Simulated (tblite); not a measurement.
**Run report: C2H6NSi2, frequency calculation**

C2H6NSi2, multiplicity 2, SMILES N#C[SiH]C[SiH3], computed with GFN2-xTB harmonic vibrations, gas phase (tblite 0.8.0).

It belongs to a series of runs on one base structure; here: H removed from Si.

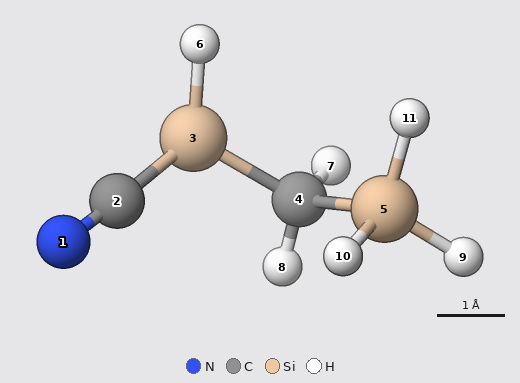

Fig. 1: The structure as given in the input (ball-and-stick view, seen at a tilt; atoms are numbered from 1 in the order of the input).

**Input file**
```
{"job": {"kind": "ir", "xc": "GFN2-xTB", "basis": "xTB"}, "charge": 0, "multiplicity": 2}
N      3.112843     1.526973    -0.653978
C      2.354808     0.892145    -0.056714
Si     1.306813    -0.279098     0.878153
C     -0.148593    -0.986869    -0.097315
Si    -1.578084     0.249797    -0.383252
H      1.080237     0.146034     2.252116
H     -0.537116    -1.861612     0.426519
H      0.206004    -1.342083    -1.065865
H     -2.642539    -0.415480    -1.135359
H     -1.064809     1.404244    -1.116754
H     -2.084139     0.668621     0.926486
```

The first line tells a small driver script what to run in tblite; the rest is the geometry in Å.

Run as:
```bash
OMP_NUM_THREADS=1 python <driver script> task.json out
```

**What the program printed**
```
mode    cm-1     km/mol
  1      31.3      3.77
  2      87.3      3.95
  3     131.1      2.18
  4     175.3      3.80
  5     270.0      9.82
  6     319.6      2.06
  7     368.0     17.98
  8     486.8     21.99
  9     507.7     25.56
 10     585.0     66.01
 11     649.7     26.20
 12     693.0     39.28
 13     723.2     85.59
 14     781.5    237.19
 15     783.5    263.59
 16     790.9    385.92
 17     828.5     60.02
 18    1025.2      1.15
 19    1132.1     69.96
 20    1443.9      0.91
 21    2226.4    299.58
 22    2251.5    272.71
 23    2266.8    303.91
 24    2291.4    266.61
 25    2318.8    352.70
 26    2966.8     29.48
 27    2977.1      9.18
```

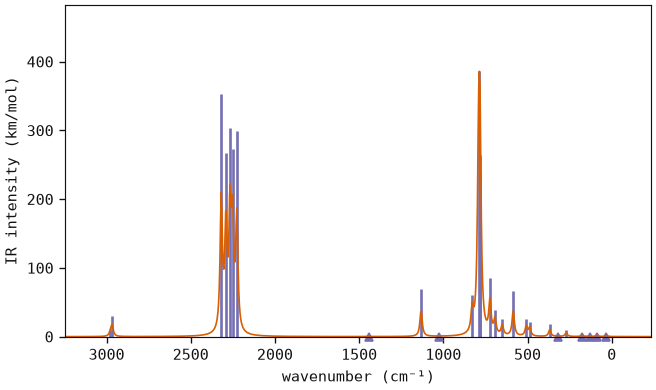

Fig. 2: Harmonic infrared spectrum, unscaled: sticks (degenerate modes added up, dark ones marked on the axis) with a Lorentzian envelope of 16 cm⁻¹ full width, scaled to the tallest stick. 27 modes from 31 to 2977 cm⁻¹, none imaginary. The strongest line is at 791 cm⁻¹ (386 km/mol).

**Results in brief**

```tsv
quantity	value
outcome	converged
total energy	−370.1199 eV
zero-point energy	41.6180 kcal/mol
hardware	1 CPU thread, shared host
peak memory	0.17 GiB
```

Time and hardware: the GFN2-xTB harmonic vibrations run behind this (11 atoms in its input) took 0.27 s of wall time on one thread of Arm Neoverse V1. The machine was shared with other jobs, which can slow a run.
